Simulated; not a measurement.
## Single-point calculation, with input and output: CdTe

- system: CdTe (P6₃mc, 4 atoms in the cell)
- method: DFT, r2SCAN, plane waves, PAW

The structure was built on a prototype by a generator. The run did not end well. The geometry comes from this level: r2SCAN (a point of a series of strains). It belongs to a series of runs on one base structure; here: hydrostatic strain +2.0%. Figures and captions count atoms from 1; the log counts them from 0 in places.

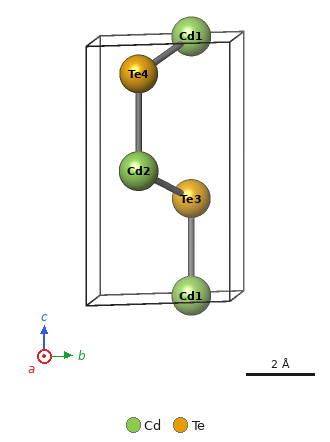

**Figure 1.** The input geometry (ball-and-stick view of the cell of the calculation, seen at an oblique angle; atoms are numbered from 1 in the order of the input). An atom can appear more than once, as a periodic image. Near neighbours in the periodic cell (some may lie outside the picture): Cd has 4 Te at 2.90 Å; Te has 4 Cd at 2.90 Å.

Input file
```yaml
crystal:
  lattice:
    - [4.7267905563, 0.0, 0.0]
    - [-2.3633952782, 4.0935207001, 0.0]
    - [0.0, 0.0, 7.7482404196]
  atoms:
    - { symbol: Cd, position: [0.3333333333, 0.6666666667, 0.0001160036] }
    - { symbol: Cd, position: [0.6666666667, 0.3333333333, 0.5001160036] }
    - { symbol: Te, position: [0.3333333333, 0.6666666667, 0.3748839964] }
    - { symbol: Te, position: [0.6666666667, 0.3333333333, 0.8748839964] }
kpoints:
  mp_grid: { grid: [6, 6, 4] }
hamiltonian:
  xc: r2scan
scf:
  occupations: { method: fixed }
dielectric: {}
```

Machine: 2 threads of AMD EPYC (Zen 3), 1656 GiB of memory available, shared host.

Run as:
```bash
dft run input.yaml --threads 2 --pin off --max-ram 29491MiB --backend cpu --events-out ev --progress --plain --runs-dir out
```

Log
```
Engine: dft, x86_64-unknown-linux-gnu
Pseudopotentials: kind: paw
Pseudopotential: Cd, paw, valence charge 20, recommended cutoff 500 eV (meta_gga), Cd.paw
Pseudopotential: Te, paw, valence charge 16, recommended cutoff 500 eV (meta_gga), Te.paw
Functional definition: r2SCAN
  parameter k0 = 0.174
  parameter k1 = 0.065
  parameter a1 = 4.9479
  exchange = r2scan_x(k0 = k0, k1 = k1, a1 = a1)
  correlation = r2scan_c
Crystal: 4 atoms, lattice volume = 149.922 Å³
Basis set: ecut = 500 eV, 3791 PW (Γ), exchange–correlation on 144×144×240 points (64 copies of the dense FFT grid, shifted against one another)
Bands: 44, of which v1, the nominal top of the filled ones, is band 36 counted from 1 (35 counted from 0)
Symmetry: 12 space group operations
k-points: 47 of 144 (irreducible under 2 space group operations, time reversal used)
Non-local potential: Cd, projectors of the file, l = 0: 3, l = 1: 2, l = 2: 2, l = 3: 1
Non-local potential: Te, projectors of the file, l = 0: 2, l = 1: 2, l = 2: 2, l = 3: 2
PAW form: soft (Blöchl's): semilocal exchange-correlation on the pseudo side does not see the compensation charge
PAW frozen core: Cd, regenerated for the run's functional (the file was generated under x = pbe(κ = 0.804, μ = 0.2195149727645171), c = pbe(β = 0.06672455060314922))
PAW frozen core: Te, regenerated for the run's functional (the file was generated under x = pbe(κ = 0.804, μ = 0.2195149727645171), c = pbe(β = 0.06672455060314922))
PAW one-centre angular grid: Cd, 590 points (default); XC on 160 Gauss nodes
PAW one-centre angular grid: Te, 590 points (default); XC on 160 Gauss nodes
Initial density: superposition of atomic densities (neutral atoms: chi_scale 0, normalization atom), corrected by the library's trained network
Initial wavefunctions: pseudopotential atomic-orbital guess
Functional: x = r2scan, c = r2scan; τ floored in thin density (d = 2e-4 eV/Å³)
SCF iter   1: F=—  HF=-30528.193425 eV  |F-HF|=—  |Δ(HF+E_count)|=         —  Δρ=4.32e-3  dr2=1.63e-2  dr2_τ=2.14e-2  ethr=1.77e-3  ⟨swp⟩=5.0  Hψ=6542  notcnv=0  defer=281
preconditioner: auto → Resta (q_TF=auto, 2.414 Å⁻¹)  ε∞=3.4  [insulator: Δε(μ)=0.971 eV  Ē_g=11.683 eV  n_scr=34 (ndim 8)  ℏωp=18.2 eV  f_vac=0.216  ε∞_Penn≈3.4]
SCF iter   2: F=—  HF=-30528.202971 eV  |F-HF|=—  |Δ(HF+E_count)|=   9.55e-3  Δρ=2.36e-3  dr2=4.19e-3  dr2_τ=7.61e-4  ethr=2.27e-5  ⟨swp⟩=3.0  Hψ=3476  notcnv=0  defer=281
SCF iter   3: F=—  HF=-30528.205251 eV  |F-HF|=—  |Δ(HF+E_count)|=   2.28e-3  Δρ=5.65e-4  dr2=5.23e-4  dr2_τ=1.08e-5  ethr=5.82e-6  ⟨swp⟩=2.1  Hψ=3339  notcnv=0  defer=281
SCF iter   4: F=—  HF=-30528.205460 eV  |F-HF|=—  |Δ(HF+E_count)|=   2.09e-4  Δρ=1.28e-4  dr2=4.37e-5  dr2_τ=1.71e-6  ethr=7.26e-7  ⟨swp⟩=2.0  Hψ=2878  notcnv=0  defer=281
SCF iter   5: F=—  HF=-30528.205479 eV  |F-HF|=—  |Δ(HF+E_count)|=   1.85e-5  Δρ=5.39e-5  dr2=5.11e-6  dr2_τ=1.90e-7  ethr=6.06e-8  ⟨swp⟩=2.0  Hψ=3253  notcnv=0  defer=201
SCF iter   6: F=—  HF=-30528.205446 eV  |F-HF|=—  |Δ(HF+E_count)|=   3.28e-5  Δρ=1.11e-5  dr2=3.18e-7  dr2_τ=5.22e-9  ethr=7.09e-9  ⟨swp⟩=2.0  Hψ=2783  notcnv=0  defer=143
SCF iter   7: F=—  HF=-30528.205447 eV  |F-HF|=—  |Δ(HF+E_count)|=   3.29e-7  Δρ=2.87e-6  dr2=1.69e-8  dr2_τ=2.99e-10  ethr=4.42e-10  ⟨swp⟩=2.0  Hψ=2783  notcnv=0  defer=143
SCF iter   8: F=—  HF=-30528.205447 eV  |F-HF|=—  |Δ(HF+E_count)|=   8.28e-9  Δρ=1.02e-6  dr2=2.01e-9  dr2_τ=5.48e-11  ethr=2.35e-11  ⟨swp⟩=2.0  Hψ=3253  notcnv=0  defer=143
SCF iter   9: F=-30528.205447 eV  HF=-30528.205447 eV  |F-HF|=1.46e-11  |Δ(HF+E_count)|=  2.98e-10  Δρ=1.95e-7  dr2=7.07e-11  dr2_τ=2.08e-12  ethr=1.00e-12  ⟨swp⟩=9.5  Hψ=9690  notcnv=0
SCF 1 converged in 9 iterations: F = -30528.205447 eV  dr2 = 7.07e-11
  greatest PAW one-centre occupation: 1.001 electrons in one spin orbital (limit 2), on the Cd atom at site 1 (counted from 0), in its partial waves of l = 1
DFPT response loops at Γ: preconditioner auto → none (the input reference at scf.mixing.eps_inf says where Resta's filter doesn't serve); β = 0.50; Broyden in place of MSR1
── the response to a field inside a basis, on 14×14×8 k-points: an SCF that follows is theirs, and a resumed run solves both again ──
Bands: 37, of which v1, the nominal top of the filled ones, is band 36 counted from 1 (35 counted from 0)
k-points: 224
Initial density: handed on by an earlier stage of this run
Initial wavefunctions: pseudopotential atomic-orbital guess (no wavefunctions were taken with the density)
Eigensolver: Dense (224 Hₖ)
SCF iter   1: F=—  HF=-30528.096012 eV  |F-HF|=—  |Δ(HF+E_count)|=         —  Δρ=2.49e-4  dr2=5.39e-5  dr2_τ=1.46e-5  ethr=1.00e-1
preconditioner: auto → Resta (q_TF=auto, 2.414 Å⁻¹)  ε∞=4.9  [insulator: Δε(μ)=1.114 eV  Ē_g=9.216 eV  n_scr=34 (ndim 8)  ℏωp=18.2 eV  f_vac=0.214  ε∞_Penn≈4.9]
SCF iter   2: F=—  HF=-30528.096044 eV  |F-HF|=—  |Δ(HF+E_count)|=   3.15e-5  Δρ=1.11e-4  dr2=1.23e-5  dr2_τ=1.25e-6  ethr=7.48e-8
SCF iter   3: F=—  HF=-30528.096054 eV  |F-HF|=—  |Δ(HF+E_count)|=   1.01e-5  Δρ=3.18e-5  dr2=2.07e-6  dr2_τ=8.45e-8  ethr=1.71e-8
SCF iter   4: F=—  HF=-30528.096055 eV  |F-HF|=—  |Δ(HF+E_count)|=   8.93e-7  Δρ=7.95e-6  dr2=1.70e-7  dr2_τ=4.31e-9  ethr=2.87e-9
SCF iter   5: F=-30528.096055 eV  HF=-30528.096055 eV  |F-HF|=7.93e-9  |Δ(HF+E_count)|=   6.04e-8  Δρ=2.38e-6  dr2=1.29e-8  dr2_τ=3.10e-10  ethr=2.36e-10
SCF 1 converged in 5 iterations: F = -30528.096055 eV  dr2 = 1.29e-8
  greatest PAW one-centre occupation: 1.001 electrons in one spin orbital (limit 2), on the Cd atom at site 0 (counted from 0), in its partial waves of l = 1
DFPT response loops at Γ: mixed as the last ones told, above
Step cancelled. What follows is not a result of the run: it is the report of the run's own solve, on kpoints, which converged after 9 SCF iterations.
Free energy (F): -30528.205447 eV
Harris-Foulkes:  -30528.205447 eV  (|F-HF|=1.46e-11)
Internal energy: -30528.205447 eV  (E = F + TS)
E sigma→0 (E₀):  -30528.205447 eV
Fermi energy:    5.928163 eV
--- Per-component energies (eV) ---
  E_band       = -1731.478866
  E_kinetic    = 1368.223104
  E_local      = -11281.370078  (includes V_loc(G=0)·N_el)
  E_nonlocal   = -551.152314
  E_hartree    = 5652.407684
  E_xc         = -564.968557
  E_vxc        = -712.489422  (∫ρ·V_xc dr)
  E_paw        = -17586.512284  (= ΣΔE_a)
  E_vpaw       = -1907.907074  (= ΣTr[D̂ρ^β])
  E_aug_tail   = -0.000063  (compensation charges beyond the density's cutoff)
  E_vtau       = 48.401868  (kinetic-family band-sum trace: ∫τ·v_τ [+ j·A + Jᵃ·Aᵃ] dr)
  E_ewald      = -7564.273107
  E_core_change = -0.559830  (= ΣΔE_core)
  E_smearing   = -0.000000  (= −TS)
  E_closure    = 0.000000  (closes the sum)
  Σ components = -30528.205447   (vs F -30528.205447, Δ=0.00e0)
--- Band table (eV; the first three rows and the last of 47) ---
  k-point 0: bands = ["-98.8456", "-98.8456", "-58.9985", "-58.9985", "-58.9984", "-58.9984", "-58.9984", "-58.9984", "-30.6514", "-30.6514", "-30.6497", "-30.6497", "-30.6497", "-30.6497", "-30.6422", "-30.6422", "-30.6420", "-30.6420", "-5.0815", "-4.7617", "-2.4017", "-2.3983", "-2.3983", "-2.3605", "-2.3605", "-2.2071", "-2.2071", "-2.1833", "-2.1833", "-1.8876", "1.9648", "5.2557", "5.2557", "5.8730", "5.9282", "5.9282", "6.9407", "7.8966", "10.9537", "10.9537", "11.1715", "12.0668", "12.0668", "13.4978"]
  k-point 1: bands = ["-98.8456", "-98.8456", "-58.9985", "-58.9985", "-58.9984", "-58.9984", "-58.9984", "-58.9984", "-30.6514", "-30.6514", "-30.6497", "-30.6497", "-30.6497", "-30.6497", "-30.6422", "-30.6422", "-30.6420", "-30.6420", "-5.0326", "-4.8056", "-2.3936", "-2.3936", "-2.3669", "-2.3669", "-2.3602", "-2.2030", "-2.2030", "-2.1861", "-2.1861", "-2.0117", "2.3906", "4.8062", "5.3450", "5.3450", "5.8190", "5.8190", "7.8226", "8.0115", "10.9101", "11.0579", "11.0579", "11.8152", "11.8152", "12.7934"]
  k-point 2: bands = ["-98.8456", "-98.8456", "-58.9985", "-58.9985", "-58.9984", "-58.9984", "-58.9984", "-58.9984", "-30.6514", "-30.6514", "-30.6497", "-30.6497", "-30.6497", "-30.6497", "-30.6421", "-30.6421", "-30.6421", "-30.6421", "-4.9166", "-4.9166", "-2.3811", "-2.3811", "-2.3811", "-2.3811", "-2.2241", "-2.2241", "-2.1938", "-2.1938", "-2.1938", "-2.1938", "3.4506", "3.4506", "5.5721", "5.5721", "5.5721", "5.5721", "8.2185", "8.2185", "11.3724", "11.3724", "11.3724", "11.3724", "11.4354", "11.4354"]
  k-point 46: bands = ["-98.8456", "-98.8456", "-58.9985", "-58.9985", "-58.9984", "-58.9984", "-58.9984", "-58.9984", "-30.6512", "-30.6512", "-30.6498", "-30.6498", "-30.6496", "-30.6496", "-30.6422", "-30.6421", "-30.6420", "-30.6419", "-4.7469", "-4.6779", "-2.3454", "-2.3387", "-2.3033", "-2.2961", "-2.2245", "-2.2135", "-2.1955", "-2.1838", "-1.9082", "-1.7560", "2.0787", "2.4533", "3.8584", "4.2257", "4.6502", "4.9818", "8.9744", "9.5348", "10.5919", "10.9099", "11.5238", "12.6108", "13.3180", "13.6221"]
End of that report.
Error: SIGTERM received: cancelled by the caller after 819 completed visits to k-points in the stopped stage of the field's basis
```

Outcome

- outcome: stopped at the time limit
- space group (tolerance 0.01 Å): P6₃mc (186)
- wall time: 6.2 min (CPU time 12 min)
- peak memory: 3.8 GiB

The run was cut off by its time limit, so the output is incomplete.
